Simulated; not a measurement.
## Run report: GeH5ClO, molecular dynamics (part 1 of 3)

GeH5ClO, computed with RHF/def2-SVP.

It belongs to a series of runs on one base structure; here: dynamics from the highest image of the converged band. Figures and captions count atoms from 1; the log counts them from 0 in places.

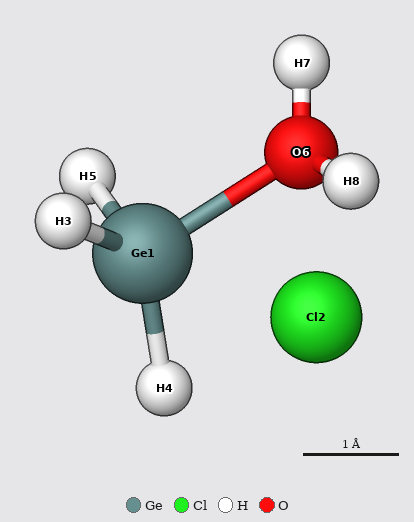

The starting structure (ball-and-stick view, seen at a tilt; atoms are numbered from 1 in the order of the input). Sticks mark near contacts.

**Summary**

```csv
quantity,value
outcome,finished
mean temperature over the second half,101 K
trajectory,"200 steps, 100 fs"
ensemble,nve
temperature in the input,100.0 K
time step,0.5 fs
potential energy (last step),−71080.4640 eV
mean-field energy (last step),−71080.4640 eV
largest force (length of the vector) (last step),0.534 eV/Å
hardware,"1 thread of Arm Neoverse V1, 24 GiB of memory available, shared host"
wall time,5.8 min
peak memory,0.17 GiB
```

**Notes**

So short a trajectory is not equilibrated.

**Input**
```yaml
crystal:
  periodic: [false, false, false]
  atoms:
    - { symbol: Ge, position_ang: [-0.191953, 0.042675, -0.232136] }
    - { symbol: Cl, position_ang: [-0.037836, 0.916079, 2.369984] }
    - { symbol: H, position_ang: [1.014324, -0.763769, 0.196753] }
    - { symbol: H, position_ang: [-0.122948, 1.516083, -0.555501] }
    - { symbol: H, position_ang: [-0.808004, -0.688267, -1.450904] }
    - { symbol: O, position_ang: [-1.844162, -0.371346, 0.789096] }
    - { symbol: H, position_ang: [-2.267485, -1.221715, 0.763263] }
    - { symbol: H, position_ang: [-1.619835, -0.05944, 1.697543] }
basis:
  gaussian: { orbitals: def2-SVP }
hamiltonian:
  xc: hf
md:
  timestep: 0.5
  n_steps: 200
  ensemble: nve
  temperature: 100.0
  initial_velocities: maxwell_boltzmann
  seed: 4380
```

Launched with:
```bash
dft run input.yaml --threads 1 --pin off --max-ram 2048MiB --backend cpu --events-out ev --progress --plain --runs-dir out
```

**Output**
```
Engine: dft, aarch64-unknown-linux-gnu
Functional definition: HF
  exchange = exact_x
  correlation = 0
927 factors; integrals over basis functions are off by at most 3.3e-4 eV
mean field evaluation 1: about -71078.5014 eV, gradient 2.7e1 eV
mean field evaluation 2: about -71078.5395 eV, gradient 2.7e1 eV
mean field evaluation 4: about -71080.3546 eV, gradient 2.6e0 eV
mean field evaluation 8: about -71080.3773 eV, gradient 8.2e-5 eV
mean field -71080.37731127 eV, -2612.1556861788 hartree, gradient 2.7e-5 eV, S^2 0.000000; 0 other end points of the search recorded, 0 dependent functions left out
the calculation of the forces begins
reference -71080.37731127 eV, -2612.1556861788 hartree; 31, 31 occupied and 58, 58 virtual orbitals, 927 factors
md step     0: t =     0.00 fs  T =   100.0 K  F+E_penalty+E_count = -71080.37731127 eV  E_kin = 0.077556 eV  conserved = -71080.29975527 eV  (34 SCF iters)
these checks for a lower state are left out or cut short: starts, cluster_reference, orbital_swaps, neighbouring_geometries, increment
927 factors; integrals over basis functions are off by at most 3.3e-4 eV
mean field evaluation 16: about -71080.3759 eV, gradient 5.2e-3 eV
mean field -71080.37589828 eV, -2612.1556342526 hartree, gradient 7.9e-5 eV, S^2 0.000000; 0 other end points of the search recorded, 0 dependent functions left out
the calculation of the forces begins
reference -71080.37589828 eV, -2612.1556342526 hartree; 31, 31 occupied and 58, 58 virtual orbitals, 927 factors
md step     1: t =     0.50 fs  T =    98.2 K  F+E_penalty+E_count = -71080.37589828 eV  E_kin = 0.076162 eV  conserved = -71080.29973595 eV  (35 SCF iters)
[... from here on the SCF iterations and repeated set-up lines of each step are left out, up to the last step ...]
md step     2: t =     1.00 fs  T =    93.2 K  F+E_penalty+E_count = -71080.37195792 eV  E_kin = 0.072273 eV  conserved = -71080.29968520 eV  (36 SCF iters)
md step     3: t =     1.50 fs  T =    86.0 K  F+E_penalty+E_count = -71080.36628422 eV  E_kin = 0.066665 eV  conserved = -71080.29961890 eV  (36 SCF iters)
md step     4: t =     2.00 fs  T =    77.8 K  F+E_penalty+E_count = -71080.35991826 eV  E_kin = 0.060363 eV  conserved = -71080.29955569 eV  (35 SCF iters)
md step     5: t =     2.50 fs  T =    70.1 K  F+E_penalty+E_count = -71080.35385513 eV  E_kin = 0.054345 eV  conserved = -71080.29951025 eV  (35 SCF iters)
md step     6: t =     3.00 fs  T =    63.6 K  F+E_penalty+E_count = -71080.34881269 eV  E_kin = 0.049324 eV  conserved = -71080.29948862 eV  (34 SCF iters)
md step     7: t =     3.50 fs  T =    58.9 K  F+E_penalty+E_count = -71080.34513436 eV  E_kin = 0.045647 eV  conserved = -71080.29948780 eV  (35 SCF iters)
md step     8: t =     4.00 fs  T =    55.9 K  F+E_penalty+E_count = -71080.34283471 eV  E_kin = 0.043336 eV  conserved = -71080.29949892 eV  (36 SCF iters)
md step     9: t =     4.50 fs  T =    54.4 K  F+E_penalty+E_count = -71080.34173557 eV  E_kin = 0.042222 eV  conserved = -71080.29951318 eV  (35 SCF iters)
md step    10: t =     5.00 fs  T =    54.3 K  F+E_penalty+E_count = -71080.34160283 eV  E_kin = 0.042076 eV  conserved = -71080.29952688 eV  (36 SCF iters)
md step    11: t =     5.50 fs  T =    55.0 K  F+E_penalty+E_count = -71080.34220623 eV  E_kin = 0.042664 eV  conserved = -71080.29954260 eV  (36 SCF iters)
md step    12: t =     6.00 fs  T =    56.4 K  F+E_penalty+E_count = -71080.34328284 eV  E_kin = 0.043717 eV  conserved = -71080.29956594 eV  (35 SCF iters)
md step    13: t =     6.50 fs  T =    57.8 K  F+E_penalty+E_count = -71080.34445745 eV  E_kin = 0.044858 eV  conserved = -71080.29959896 eV  (35 SCF iters)
md step    14: t =     7.00 fs  T =    58.8 K  F+E_penalty+E_count = -71080.34521553 eV  E_kin = 0.045580 eV  conserved = -71080.29963589 eV  (35 SCF iters)
md step    15: t =     7.50 fs  T =    58.4 K  F+E_penalty+E_count = -71080.34499454 eV  E_kin = 0.045331 eV  conserved = -71080.29966394 eV  (35 SCF iters)
md step    16: t =     8.00 fs  T =    56.4 K  F+E_penalty+E_count = -71080.34337875 eV  E_kin = 0.043709 eV  conserved = -71080.29966979 eV  (35 SCF iters)
md step    17: t =     8.50 fs  T =    52.4 K  F+E_penalty+E_count = -71080.34030434 eV  E_kin = 0.040658 eV  conserved = -71080.29964629 eV  (35 SCF iters)
md step    18: t =     9.00 fs  T =    47.2 K  F+E_penalty+E_count = -71080.33616593 eV  E_kin = 0.036569 eV  conserved = -71080.29959661 eV  (35 SCF iters)
md step    19: t =     9.50 fs  T =    41.6 K  F+E_penalty+E_count = -71080.33176125 eV  E_kin = 0.032227 eV  conserved = -71080.29953404 eV  (35 SCF iters)
md step    20: t =    10.00 fs  T =    36.9 K  F+E_penalty+E_count = -71080.32808342 eV  E_kin = 0.028607 eV  conserved = -71080.29947675 eV  (25 SCF iters)
md step    21: t =    10.50 fs  T =    34.3 K  F+E_penalty+E_count = -71080.32603650 eV  E_kin = 0.026595 eV  conserved = -71080.29944143 eV  (24 SCF iters)
md step    22: t =    11.00 fs  T =    34.5 K  F+E_penalty+E_count = -71080.32617463 eV  E_kin = 0.026737 eV  conserved = -71080.29943771 eV  (26 SCF iters)
md step    23: t =    11.50 fs  T =    37.5 K  F+E_penalty+E_count = -71080.32855465 eV  E_kin = 0.029090 eV  conserved = -71080.29946473 eV  (26 SCF iters)
md step    24: t =    12.00 fs  T =    42.9 K  F+E_penalty+E_count = -71080.33274975 eV  E_kin = 0.033237 eV  conserved = -71080.29951226 eV  (26 SCF iters)
md step    25: t =    12.50 fs  T =    49.6 K  F+E_penalty+E_count = -71080.33800748 eV  E_kin = 0.038442 eV  conserved = -71080.29956588 eV  (25 SCF iters)
md step    26: t =    13.00 fs  T =    56.6 K  F+E_penalty+E_count = -71080.34347512 eV  E_kin = 0.043862 eV  conserved = -71080.29961292 eV  (35 SCF iters)
md step    27: t =    13.50 fs  T =    62.9 K  F+E_penalty+E_count = -71080.34839432 eV  E_kin = 0.048747 eV  conserved = -71080.29964751 eV  (36 SCF iters)
md step    28: t =    14.00 fs  T =    67.7 K  F+E_penalty+E_count = -71080.35219566 eV  E_kin = 0.052526 eV  conserved = -71080.29967007 eV  (35 SCF iters)
md step    29: t =    14.50 fs  T =    70.7 K  F+E_penalty+E_count = -71080.35449845 eV  E_kin = 0.054816 eV  conserved = -71080.29968283 eV  (36 SCF iters)
md step    30: t =    15.00 fs  T =    71.4 K  F+E_penalty+E_count = -71080.35508183 eV  E_kin = 0.055396 eV  conserved = -71080.29968567 eV  (36 SCF iters)
md step    31: t =    15.50 fs  T =    69.9 K  F+E_penalty+E_count = -71080.35389221 eV  E_kin = 0.054217 eV  conserved = -71080.29967479 eV  (34 SCF iters)
md step    32: t =    16.00 fs  T =    66.3 K  F+E_penalty+E_count = -71080.35109867 eV  E_kin = 0.051452 eV  conserved = -71080.29964715 eV  (35 SCF iters)
md step    33: t =    16.50 fs  T =    61.3 K  F+E_penalty+E_count = -71080.34713853 eV  E_kin = 0.047534 eV  conserved = -71080.29960429 eV  (36 SCF iters)
md step    34: t =    17.00 fs  T =    55.6 K  F+E_penalty+E_count = -71080.34268800 eV  E_kin = 0.043133 eV  conserved = -71080.29955458 eV  (35 SCF iters)
md step    35: t =    17.50 fs  T =    50.3 K  F+E_penalty+E_count = -71080.33853051 eV  E_kin = 0.039020 eV  conserved = -71080.29951087 eV  (25 SCF iters)
md step    36: t =    18.00 fs  T =    46.3 K  F+E_penalty+E_count = -71080.33535789 eV  E_kin = 0.035873 eV  conserved = -71080.29948465 eV  (26 SCF iters)
md step    37: t =    18.50 fs  T =    44.0 K  F+E_penalty+E_count = -71080.33358238 eV  E_kin = 0.034099 eV  conserved = -71080.29948324 eV  (26 SCF iters)
md step    38: t =    19.00 fs  T =    43.5 K  F+E_penalty+E_count = -71080.33322641 eV  E_kin = 0.033721 eV  conserved = -71080.29950571 eV  (26 SCF iters)
md step    39: t =    19.50 fs  T =    44.3 K  F+E_penalty+E_count = -71080.33393648 eV  E_kin = 0.034392 eV  conserved = -71080.29954398 eV  (25 SCF iters)
md step    40: t =    20.00 fs  T =    45.8 K  F+E_penalty+E_count = -71080.33511184 eV  E_kin = 0.035526 eV  conserved = -71080.29958573 eV  (25 SCF iters)
md step    41: t =    20.50 fs  T =    47.0 K  F+E_penalty+E_count = -71080.33609888 eV  E_kin = 0.036479 eV  conserved = -71080.29961943 eV  (26 SCF iters)
md step    42: t =    21.00 fs  T =    47.4 K  F+E_penalty+E_count = -71080.33637262 eV  E_kin = 0.036734 eV  conserved = -71080.29963866 eV  (35 SCF iters)
md step    43: t =    21.50 fs  T =    46.4 K  F+E_penalty+E_count = -71080.33563645 eV  E_kin = 0.035992 eV  conserved = -71080.29964410 eV  (33 SCF iters)
md step    44: t =    22.00 fs  T =    44.1 K  F+E_penalty+E_count = -71080.33381437 eV  E_kin = 0.034174 eV  conserved = -71080.29964024 eV  (35 SCF iters)
md step    45: t =    22.50 fs  T =    40.4 K  F+E_penalty+E_count = -71080.33098021 eV  E_kin = 0.031349 eV  conserved = -71080.29963110 eV  (35 SCF iters)
md step    46: t =    23.00 fs  T =    35.7 K  F+E_penalty+E_count = -71080.32730013 eV  E_kin = 0.027685 eV  conserved = -71080.29961545 eV  (35 SCF iters)
md step    47: t =    23.50 fs  T =    30.2 K  F+E_penalty+E_count = -71080.32304662 eV  E_kin = 0.023458 eV  conserved = -71080.29958848 eV  (34 SCF iters)
md step    48: t =    24.00 fs  T =    24.6 K  F+E_penalty+E_count = -71080.31866289 eV  E_kin = 0.019115 eV  conserved = -71080.29954816 eV  (35 SCF iters)
md step    49: t =    24.50 fs  T =    19.7 K  F+E_penalty+E_count = -71080.31479224 eV  E_kin = 0.015292 eV  conserved = -71080.29949980 eV  (25 SCF iters)
md step    50: t =    25.00 fs  T =    16.4 K  F+E_penalty+E_count = -71080.31219710 eV  E_kin = 0.012741 eV  conserved = -71080.29945598 eV  (26 SCF iters)
md step    51: t =    25.50 fs  T =    15.6 K  F+E_penalty+E_count = -71080.31156214 eV  E_kin = 0.012130 eV  conserved = -71080.29943238 eV  (26 SCF iters)
md step    52: t =    26.00 fs  T =    17.8 K  F+E_penalty+E_count = -71080.31325354 eV  E_kin = 0.013813 eV  conserved = -71080.29944027 eV  (24 SCF iters)
md step    53: t =    26.50 fs  T =    22.8 K  F+E_penalty+E_count = -71080.31714528 eV  E_kin = 0.017665 eV  conserved = -71080.29948077 eV  (26 SCF iters)
md step    54: t =    27.00 fs  T =    29.7 K  F+E_penalty+E_count = -71080.32259777 eV  E_kin = 0.023054 eV  conserved = -71080.29954390 eV  (26 SCF iters)
md step    55: t =    27.50 fs  T =    37.4 K  F+E_penalty+E_count = -71080.32861111 eV  E_kin = 0.028999 eV  conserved = -71080.29961204 eV  (26 SCF iters)
md step    56: t =    28.00 fs  T =    44.4 K  F+E_penalty+E_count = -71080.33410486 eV  E_kin = 0.034440 eV  conserved = -71080.29966512 eV  (35 SCF iters)
md step    57: t =    28.50 fs  T =    49.7 K  F+E_penalty+E_count = -71080.33823062 eV  E_kin = 0.038542 eV  conserved = -71080.29968856 eV  (35 SCF iters)
md step    58: t =    29.00 fs  T =    52.8 K  F+E_penalty+E_count = -71080.34060060 eV  E_kin = 0.040922 eV  conserved = -71080.29967881 eV  (35 SCF iters)
md step    59: t =    29.50 fs  T =    53.8 K  F+E_penalty+E_count = -71080.34134431 eV  E_kin = 0.041699 eV  conserved = -71080.29964486 eV  (36 SCF iters)
md step    60: t =    30.00 fs  T =    53.3 K  F+E_penalty+E_count = -71080.34097279 eV  E_kin = 0.041370 eV  conserved = -71080.29960324 eV  (35 SCF iters)
md step    61: t =    30.50 fs  T =    52.3 K  F+E_penalty+E_count = -71080.34012262 eV  E_kin = 0.040552 eV  conserved = -71080.29957026 eV  (25 SCF iters)
md step    62: t =    31.00 fs  T =    51.3 K  F+E_penalty+E_count = -71080.33930766 eV  E_kin = 0.039754 eV  conserved = -71080.29955349 eV  (25 SCF iters)
md step    63: t =    31.50 fs  T =    50.6 K  F+E_penalty+E_count = -71080.33879783 eV  E_kin = 0.039248 eV  conserved = -71080.29955024 eV  (25 SCF iters)
md step    64: t =    32.00 fs  T =    50.4 K  F+E_penalty+E_count = -71080.33865381 eV  E_kin = 0.039102 eV  conserved = -71080.29955220 eV  (26 SCF iters)
md step    65: t =    32.50 fs  T =    50.7 K  F+E_penalty+E_count = -71080.33885055 eV  E_kin = 0.039298 eV  conserved = -71080.29955257 eV  (27 SCF iters)
md step    66: t =    33.00 fs  T =    51.4 K  F+E_penalty+E_count = -71080.33938230 eV  E_kin = 0.039832 eV  conserved = -71080.29955033 eV  (34 SCF iters)
md step    67: t =    33.50 fs  T =    52.5 K  F+E_penalty+E_count = -71080.34027862 eV  E_kin = 0.040728 eV  conserved = -71080.29955060 eV  (26 SCF iters)
md step    68: t =    34.00 fs  T =    54.1 K  F+E_penalty+E_count = -71080.34152965 eV  E_kin = 0.041970 eV  conserved = -71080.29956005 eV  (26 SCF iters)
md step    69: t =    34.50 fs  T =    56.0 K  F+E_penalty+E_count = -71080.34298163 eV  E_kin = 0.043399 eV  conserved = -71080.29958287 eV  (26 SCF iters)
md step    70: t =    35.00 fs  T =    57.6 K  F+E_penalty+E_count = -71080.34427575 eV  E_kin = 0.044659 eV  conserved = -71080.29961671 eV  (25 SCF iters)
md step    71: t =    35.50 fs  T =    58.3 K  F+E_penalty+E_count = -71080.34488657 eV  E_kin = 0.045234 eV  conserved = -71080.29965253 eV  (35 SCF iters)
md step    72: t =    36.00 fs  T =    57.5 K  F+E_penalty+E_count = -71080.34426542 eV  E_kin = 0.044588 eV  conserved = -71080.29967714 eV  (34 SCF iters)
md step    73: t =    36.50 fs  T =    54.6 K  F+E_penalty+E_count = -71080.34204467 eV  E_kin = 0.042366 eV  conserved = -71080.29967886 eV  (35 SCF iters)
md step    74: t =    37.00 fs  T =    49.7 K  F+E_penalty+E_count = -71080.33821622 eV  E_kin = 0.038563 eV  conserved = -71080.29965326 eV  (35 SCF iters)
md step    75: t =    37.50 fs  T =    43.3 K  F+E_penalty+E_count = -71080.33319556 eV  E_kin = 0.033589 eV  conserved = -71080.29960634 eV  (34 SCF iters)
md step    76: t =    38.00 fs  T =    36.3 K  F+E_penalty+E_count = -71080.32772567 eV  E_kin = 0.028173 eV  conserved = -71080.29955247 eV  (25 SCF iters)
md step    77: t =    38.50 fs  T =    29.8 K  F+E_penalty+E_count = -71080.32265417 eV  E_kin = 0.023147 eV  conserved = -71080.29950766 eV  (25 SCF iters)
md step    78: t =    39.00 fs  T =    24.8 K  F+E_penalty+E_count = -71080.31868590 eV  E_kin = 0.019203 eV  conserved = -71080.29948248 eV  (26 SCF iters)
md step    79: t =    39.50 fs  T =    21.6 K  F+E_penalty+E_count = -71080.31622007 eV  E_kin = 0.016741 eV  conserved = -71080.29947866 eV  (27 SCF iters)
md step    80: t =    40.00 fs  T =    20.4 K  F+E_penalty+E_count = -71080.31532285 eV  E_kin = 0.015832 eV  conserved = -71080.29949075 eV  (26 SCF iters)
md step    81: t =    40.50 fs  T =    21.0 K  F+E_penalty+E_count = -71080.31580676 eV  E_kin = 0.016295 eV  conserved = -71080.29951146 eV  (26 SCF iters)
md step    82: t =    41.00 fs  T =    23.0 K  F+E_penalty+E_count = -71080.31734291 eV  E_kin = 0.017808 eV  conserved = -71080.29953503 eV  (26 SCF iters)
md step    83: t =    41.50 fs  T =    25.8 K  F+E_penalty+E_count = -71080.31954992 eV  E_kin = 0.019991 eV  conserved = -71080.29955879 eV  (26 SCF iters)
md step    84: t =    42.00 fs  T =    29.0 K  F+E_penalty+E_count = -71080.32204164 eV  E_kin = 0.022461 eV  conserved = -71080.29958095 eV  (26 SCF iters)
md step    85: t =    42.50 fs  T =    32.0 K  F+E_penalty+E_count = -71080.32445430 eV  E_kin = 0.024855 eV  conserved = -71080.29959964 eV  (26 SCF iters)
md step    86: t =    43.00 fs  T =    34.6 K  F+E_penalty+E_count = -71080.32647659 eV  E_kin = 0.026864 eV  conserved = -71080.29961211 eV  (26 SCF iters)
md step    87: t =    43.50 fs  T =    36.5 K  F+E_penalty+E_count = -71080.32789671 eV  E_kin = 0.028282 eV  conserved = -71080.29961467 eV  (26 SCF iters)
```
